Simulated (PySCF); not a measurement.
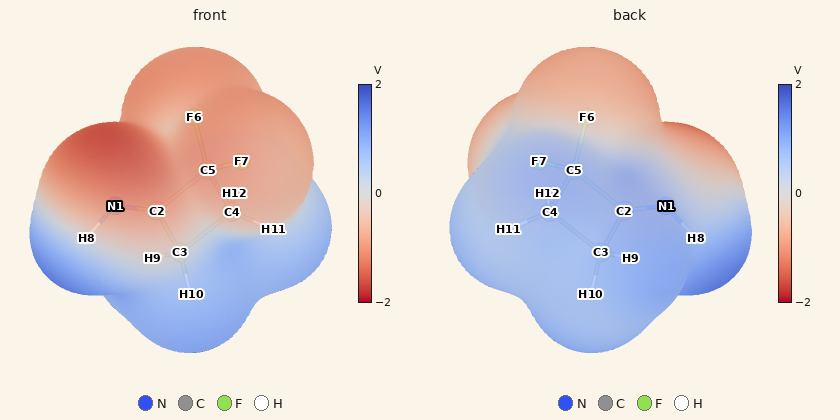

*C$_{4}$H$_{5}$F$_{2}$N (SMILES [H]/N=C1\CCC1(F)F). The electrostatic potential painted on the density surface at 0.001 e/bohr³, seen from the front and from behind; red is negative and blue positive.*

Geometry: GFN2-xTB.

Computed with PBE0/pcSseg-1, SCF density, gas phase, non-relativistic in PySCF 2.14.0.

Input

```
{"job": {"kind": "nmr", "xc": "PBE0", "basis": "pcSseg-1"}, "charge": 0, "multiplicity": 1}
N      1.567839     1.118482    -0.982654
C      0.685842     0.445308    -0.422889
C      0.422221    -0.992037    -0.014759
C     -0.939675    -0.560901     0.564310
C     -0.657892     0.890977     0.144432
F     -0.597806     1.783719     1.162571
F     -1.530582     1.410841    -0.752957
H      2.396985     0.612662    -1.286939
H      1.134399    -1.376193     0.713880
H      0.370504    -1.681380    -0.856039
H     -1.809329    -0.979388     0.064356
H     -1.041309    -0.672776     1.640662
```

Command:

```sh
OMP_NUM_THREADS=1 python probes_run.py task.json out
```

Q: Describe the electrostatic potential map.

A: The most negative region (about −1.6 V) lies over N1, the most positive (about +1.5 V) over H8. N1 is a likely acceptor of a hydrogen bond.

The PBE0/pcSseg-1 NMR shielding run behind this (12 atoms in its input) took 18 s on one thread of Arm Neoverse V1, with a peak memory of 0.7 GiB. The host was shared with other jobs, which can slow a run.
